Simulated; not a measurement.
**Run report: CH$_{5}$AsSi (charge −1), geometry relaxation (part 1 of 2)**

CH$_{5}$AsSi, charge −1, multiplicity 2, computed with wB97X-V/def2-SVP, UKS.

The geometry comes from this level: PBE0-D4/def2-TZVP. Figures and captions count atoms from 1; the log counts them from 0 in places.

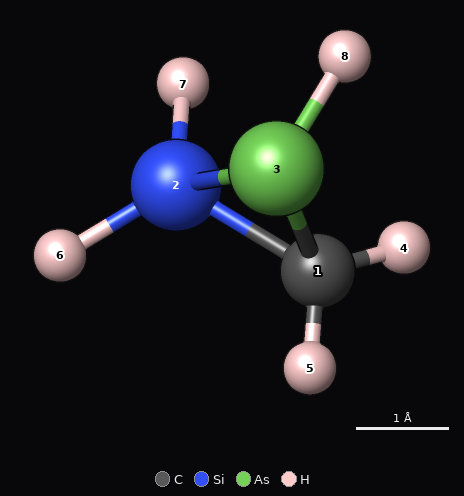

The input geometry (ball-and-stick view, seen at a tilt; atoms are numbered from 1 in the order of the input).

Input:
```yaml
crystal:
  periodic: [false, false, false]
  atoms:
    - symbol: C
      position_ang: [-0.770300, 0.017900, -0.576000]
    - symbol: Si
      position_ang: [0.707800, 0.663100, 0.315700]
    - symbol: As
      position_ang: [-0.538100, -1.122700, 1.107200]
    - symbol: H
      position_ang: [-0.667200, -0.524000, -1.509300]
    - symbol: H
      position_ang: [-1.690700, 0.591800, -0.522300]
    - symbol: H
      position_ang: [0.581300, 1.973900, 0.990500]
    - symbol: H
      position_ang: [2.040800, 0.422300, -0.277100]
    - symbol: H
      position_ang: [0.428400, -2.079400, 0.415600]
basis:
  gaussian:
    orbitals: def2-SVP
total_charge: -1
magnetization:
  spin_polarized: true
  initial_magnetization: 1
hamiltonian:
  xc: {name: wB97X-V}
relax: {}
```

Launched with:
```bash
dft run run.yaml --threads 1 --pin off --max-ram 3480MiB --events-out events.jsonl --progress --plain --runs-dir runs
```

Log:
```
The last accepted step is kept in runs//last_step.txt (removed where the run ends without a failure and the disk answers)
Functional definition: wB97X-V
  name "wB97X-V"
  parameter omega = 0.3/bohr
  parameter cx = 0.167
  parameter cx1 = 0.603
  parameter cx2 = 1.194
  parameter css0 = 0.556
  parameter css1 = -0.257
  parameter cos0 = 1.219
  parameter cos1 = -1.850
  parameter b = 6.0
  parameter c = 0.01
  exchange = spin_sum(e_x_unif_sr(omega)*poly(b97_u_x, 1 - cx, cx1, cx2)) + cx*exact_x_sr(omega) + exact_x_lr(omega)
  correlation = spin_sum(e_c_pw_same_spin*poly(b97_u_same, css0, css1))
      + integral(e_c_pw_opposite_spin*poly(b97_u_opposite, cos0, cos1)) + vv10(b, c)
938 factors; integrals over basis functions are off by at most 3.7e-4 eV
313 factors; integrals over basis functions are off by at most 4.2e-7 eV
mean field evaluation 1: about -69815.2688 eV, gradient 1.5e1 eV
mean field evaluation 2: about -69816.0279 eV, gradient 1.0e1 eV
mean field evaluation 4: about -69816.4916 eV, gradient 8.7e-1 eV
mean field evaluation 8: about -69816.5544 eV, gradient 3.8e-1 eV
mean field evaluation 16: about -69816.8758 eV, gradient 4.1e-4 eV
mean field -69816.87581230 eV, -2565.7228625238 hartree, gradient 2.2e-5 eV, S^2 0.757946; 4 other end points of the search recorded, 0 dependent functions left out
the calculation of the forces begins
reference -69816.87581096 eV, -2565.7228624747 hartree; 30, 29 occupied and 59, 60 virtual orbitals, 938 factors
relax step   1: F+E_penalty+E_count = -69816.87581230 eV  Δ(F+E_penalty+E_count) = +0.000e0 eV  max|allowed force component| = 2.581e0 eV/Å  Δτ_max = 0.0000 Å  (125 SCF iters, accepted)
these checks for a lower state are left out or cut short: starts, cluster_reference, orbital_swaps, neighbouring_geometries, increment
938 factors; integrals over basis functions are off by at most 4.6e-4 eV
313 factors; integrals over basis functions are off by at most 4.4e-7 eV
mean field evaluation 32: about -69817.7038 eV, gradient 2.3e-2 eV
mean field -69817.71507446 eV, -2565.7537048394 hartree, gradient 5.3e-5 eV, S^2 0.757948; 0 other end points of the search recorded, 0 dependent functions left out
[... from here on the field's lines of each further geometry are left out, up to the last ...]
relax step   2: F+E_penalty+E_count = -69817.71507446 eV  Δ(F+E_penalty+E_count) = -8.393e-1 eV  max|allowed force component| = 1.149e0 eV/Å  Δτ_max = 0.1993 Å  (43 SCF iters, accepted)
relax step   3: F+E_penalty+E_count = -69818.17265570 eV  Δ(F+E_penalty+E_count) = -4.576e-1 eV  max|allowed force component| = 6.707e-1 eV/Å  Δτ_max = 0.1948 Å  (39 SCF iters, accepted)
relax step   4: F+E_penalty+E_count = -69818.29617028 eV  Δ(F+E_penalty+E_count) = -1.235e-1 eV  max|allowed force component| = 4.141e-1 eV/Å  Δτ_max = 0.1951 Å  (39 SCF iters, accepted)
relax step   5: F+E_penalty+E_count = -69818.29609927 eV  Δ(F+E_penalty+E_count) = +7.101e-5 eV  max|allowed force component| = 3.547e-1 eV/Å  Δτ_max = 0.1138 Å  (39 SCF iters, rejected (line search))
relax step   6: F+E_penalty+E_count = -69818.32124183 eV  Δ(F+E_penalty+E_count) = -2.507e-2 eV  max|allowed force component| = 1.389e-1 eV/Å  Δτ_max = 0.0569 Å  (39 SCF iters, accepted)
relax step   7: F+E_penalty+E_count = -69818.32088799 eV  Δ(F+E_penalty+E_count) = +3.538e-4 eV  max|allowed force component| = 1.757e-1 eV/Å  Δτ_max = 0.1000 Å  (39 SCF iters, rejected (line search))
relax step   8: F+E_penalty+E_count = -69818.32505178 eV  Δ(F+E_penalty+E_count) = -3.810e-3 eV  max|allowed force component| = 1.331e-2 eV/Å  Δτ_max = 0.0488 Å  (35 SCF iters, accepted)
relax step   9: F+E_penalty+E_count = -69818.32703492 eV  Δ(F+E_penalty+E_count) = -1.983e-3 eV  max|allowed force component| = 2.099e-2 eV/Å  Δτ_max = 0.0500 Å  (34 SCF iters, accepted)
relax step  10: F+E_penalty+E_count = -69818.32794840 eV  Δ(F+E_penalty+E_count) = -9.135e-4 eV  max|allowed force component| = 2.846e-2 eV/Å  Δτ_max = 0.0145 Å  (35 SCF iters, accepted)
relax step  11: F+E_penalty+E_count = -69818.33658505 eV  Δ(F+E_penalty+E_count) = -8.637e-3 eV  max|allowed force component| = 1.345e-1 eV/Å  Δτ_max = 0.1100 Å  (38 SCF iters, accepted)
relax step  12: F+E_penalty+E_count = -69818.34224492 eV  Δ(F+E_penalty+E_count) = -5.660e-3 eV  max|allowed force component| = 3.946e-1 eV/Å  Δτ_max = 0.1645 Å  (39 SCF iters, accepted)
relax step  13: F+E_penalty+E_count = -69818.35283445 eV  Δ(F+E_penalty+E_count) = -1.059e-2 eV  max|allowed force component| = 2.575e-1 eV/Å  Δτ_max = 0.0308 Å  (35 SCF iters, accepted)
relax step  14: F+E_penalty+E_count = -69818.35925501 eV  Δ(F+E_penalty+E_count) = -6.421e-3 eV  max|allowed force component| = 1.691e-1 eV/Å  Δτ_max = 0.1499 Å  (39 SCF iters, accepted)
relax step  15: F+E_penalty+E_count = -69818.36498112 eV  Δ(F+E_penalty+E_count) = -5.726e-3 eV  max|allowed force component| = 8.328e-2 eV/Å  Δτ_max = 0.0649 Å  (35 SCF iters, accepted)
relax step  16: F+E_penalty+E_count = -69818.36539393 eV  Δ(F+E_penalty+E_count) = -4.128e-4 eV  max|allowed force component| = 3.361e-2 eV/Å  Δτ_max = 0.0219 Å  (36 SCF iters, accepted)
relax step  17: F+E_penalty+E_count = -69818.36541526 eV  Δ(F+E_penalty+E_count) = -2.134e-5 eV  max|allowed force component| = 2.327e-2 eV/Å  Δτ_max = 0.0152 Å  (37 SCF iters, accepted)
the calculation of the forces begins
reference -69818.36569643 eV, -2565.7776147556 hartree; 30, 29 occupied and 59, 60 virtual orbitals, 938 factors
relax step  18: F+E_penalty+E_count = -69818.36569791 eV  Δ(F+E_penalty+E_count) = -2.826e-4 eV  max|allowed force component| = 5.318e-3 eV/Å  Δτ_max = 0.0087 Å  (35 SCF iters, accepted)
```

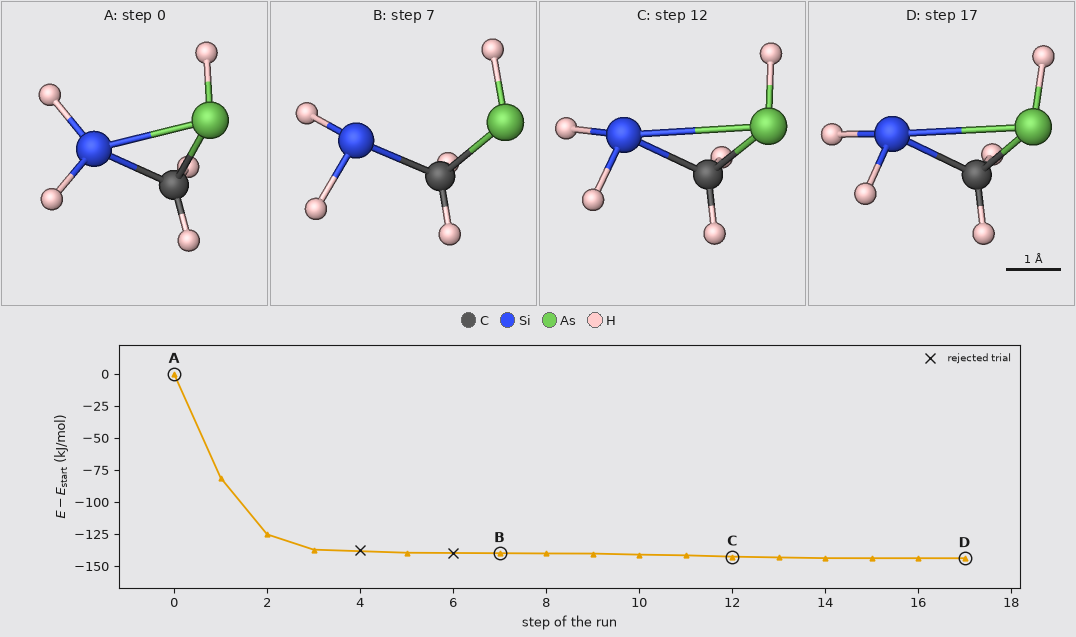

Frames of the relaxation (ball-and-stick view, seen at a tilt) above the curves, on which the letters mark them (the first geometry is step 0 here and step 1 in the log).

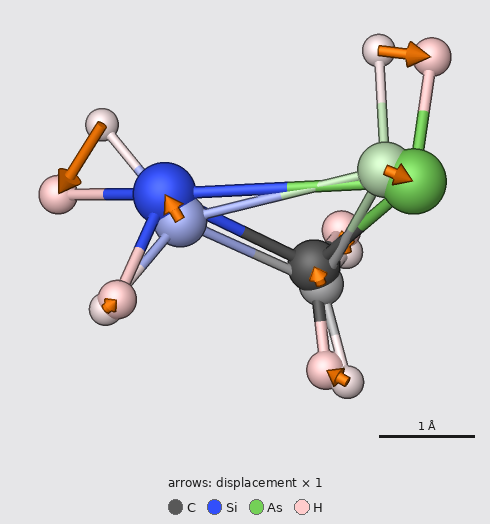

Start (faint) and end (solid) with the displacements as orange arrows, at true length (ball-and-stick view, seen at a tilt). The two geometries are laid on each other by the best rigid fit. Over 17 geometry steps the energy falls by 143.8 kJ/mol. The largest force component goes from 2.6 to 0.0053 eV/Å. The line search rejected the trial steps at points 4, 6 (counted from 0) and went back. The largest move after the best rigid fit is that of H7, 0.94 Å. Largest moves by element: H 0.94 Å, As 0.33 Å, Si 0.32 Å, C 0.22 Å. Among the contacts that change: Si2–As3 2.317 → 2.715 Å, Si2–H7 1.479 → 1.555 Å, C1–Si2 1.843 → 1.908 Å, Si2–H6 1.480 → 1.523 Å. Among the angles that change: As3–Si2–H7 119.8° → 150.8°, As3–Si2–H6 118.8° → 101.4°, Si2–C1–As3 72.9° → 87.7°. (Atoms are counted from 1 in the order of the input.)

```
938 factors; integrals over basis functions are off by at most 3.7e-4 eV
313 factors; integrals over basis functions are off by at most 4.7e-7 eV
mean field -69818.36569791 eV, -2565.7776148102 hartree, gradient 1.6e-5 eV, S^2 0.763769; 1 other end points of the search recorded, 0 dependent functions left out
the calculation of the forces begins
reference -69818.36569643 eV, -2565.7776147556 hartree; 30, 29 occupied and 59, 60 virtual orbitals, 938 factors
Total energy: -69818.36569643 eV, -2565.7776147556 hartree
Atom 0 at    -0.583561    -0.061707    -0.472681 Å, force     0.001988    -0.003350    -0.000337 eV/Å
Atom 1 at     1.007013     0.586035     0.357486 Å, force    -0.002152    -0.004159    -0.004751 eV/Å
Atom 2 at    -0.854933    -1.227241     1.141551 Å, force     0.000126     0.000811     0.001896 eV/Å
Atom 3 at    -0.449240    -0.660592    -1.388317 Å, force     0.001613     0.005318    -0.000770 eV/Å
Atom 4 at    -1.428449     0.632536    -0.614770 Å, force     0.001405    -0.001635     0.001701 eV/Å
Atom 5 at     0.526965     1.841366     1.074663 Å, force    -0.000982     0.003275     0.000774 eV/Å
Atom 6 at     1.902685     1.223211    -0.742221 Å, force    -0.000611     0.000149     0.000953 eV/Å
Atom 7 at    -0.028480    -2.390708     0.588589 Å, force    -0.001386    -0.000410     0.000533 eV/Å
Dipole moment:    -0.544677    -0.401191    -0.056644 e Å
```

Trajectory as extended XYZ (Å, eV, eV/Å), 18 frames, from step=1 to step=18:
```
8
Properties=species:S:1:pos:R:3:forces:R:3 step=1 energy=-69816.87581
C    -0.7703    0.0179   -0.5760    0.1138  -0.3319   0.5922
Si    0.7078    0.6631    0.3157    2.4367   1.6440   0.4386
As   -0.5381   -1.1227    1.1072   -2.5809  -2.3804   0.6164
H    -0.6672   -0.5240   -1.5093    0.0013  -0.2577  -0.4660
H    -1.6907    0.5918   -0.5223   -0.3653   0.2872  -0.0380
H     0.5813    1.9739    0.9905   -0.1966   0.6228  -0.2486
H     2.0408    0.4223   -0.2771    0.3257   0.3532  -0.9363
H     0.4284   -2.0794    0.4156    0.2654   0.0629   0.0416
8
Properties=species:S:1:pos:R:3:forces:R:3 step=2 energy=-69817.71507
C    -0.7393    0.0016   -0.5282    0.0144  -0.2093   0.3854
Si    0.7659    0.6521    0.3730    1.1490   0.1007   0.9862
As   -0.6949   -1.2458    1.1038   -0.9991  -1.0468  -0.4029
H    -0.6380   -0.5160   -1.4910    0.0027  -0.0396  -0.0651
H    -1.6555    0.6072   -0.5108   -0.0261   0.1262  -0.0016
H     0.5727    2.0245    0.9467   -0.1087   0.5484  -0.4352
H     2.0595    0.4995   -0.3826    0.1023   0.4755  -0.7458
H     0.4215   -2.0801    0.4334   -0.1347   0.0450   0.2790
8
Properties=species:S:1:pos:R:3:forces:R:3 step=3 energy=-69818.17266
C    -0.6987    0.0001   -0.4745   -0.1667  -0.4768   0.2855
Si    0.8316    0.5984    0.5046    0.3931   0.4922  -0.0829
As   -0.8326   -1.3746    1.0549    0.0466  -0.1353  -0.6707
H    -0.6075   -0.4936   -1.4627    0.1220   0.1342   0.1987
H    -1.6118    0.6295   -0.4895    0.2650   0.0099   0.1497
H     0.5673    2.0924    0.8348    0.0596  -0.1955  -0.2208
H     2.0415    0.6090   -0.4908   -0.3372   0.1776   0.0704
H     0.4022   -2.1183    0.4675   -0.3823  -0.0063   0.2700
```

Cost: the run behind this (8 atoms in its input) took 5.6 min of wall time on one thread of Arm Neoverse V2. The host was shared, and the program was a development build.
